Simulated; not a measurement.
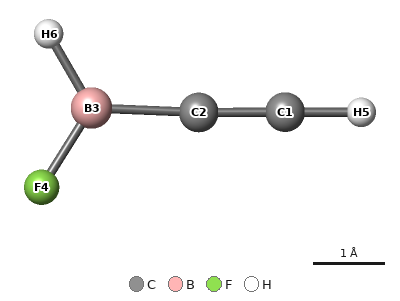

Starting structure of C$_{2}$H$_{2}$BF. The picture is a ball-and-stick view, seen face on.

The start comes from PBE-D4/def2-SVP.

Computed with RKS PBE0-D4/def2-TZVP.

The input:
```yaml
crystal:
  periodic: [false, false, false]
  atoms:
    - {symbol: C, position_ang: [-0.021464, 1.000806, -1.275700]}
    - {symbol: C, position_ang: [0.000744, 0.220985, -0.325134]}
    - {symbol: B, position_ang: [0.026268, -0.692932, 0.898322]}
    - {symbol: F, position_ang: [0.065487, -2.016367, 0.738395]}
    - {symbol: H, position_ang: [-0.040937, 1.682079, -2.117313]}
    - {symbol: H, position_ang: [0.012002, -0.258571, 2.035231]}
basis:
  gaussian: {orbitals: def2-TZVP}
hamiltonian: {xc: pbe0, dispersion: d4}
relax: {f_tol: 0.005, max_steps: 150}
```

**Predict the outcome.**

H5 moves most after the best rigid fit: 0.038 Å. By element the largest moves are H 0.038 Å, F 0.024 Å, C 0.021 Å, B 0.011 Å. Among the contacts that change: C1–C2 1.230 → 1.206 Å, B3–H6 1.217 → 1.195 Å, C1–H5 1.083 → 1.066 Å, B3–F4 1.334 → 1.321 Å. After 4 geometry steps the energy has fallen by 4.31 kJ/mol. The largest force component goes from 1.6 to 0.0016 eV/Å. The run took roughly 16 core-seconds on a shared host.

Final geometry:

```xyz
6

C    -0.0211    0.9884   -1.2585
C     0.0009    0.2224   -0.3272
B     0.0260   -0.6846    0.8918
F     0.0648   -1.9944    0.7290
H    -0.0404    1.6585   -2.0876
H     0.0119   -0.2543    2.0064
```
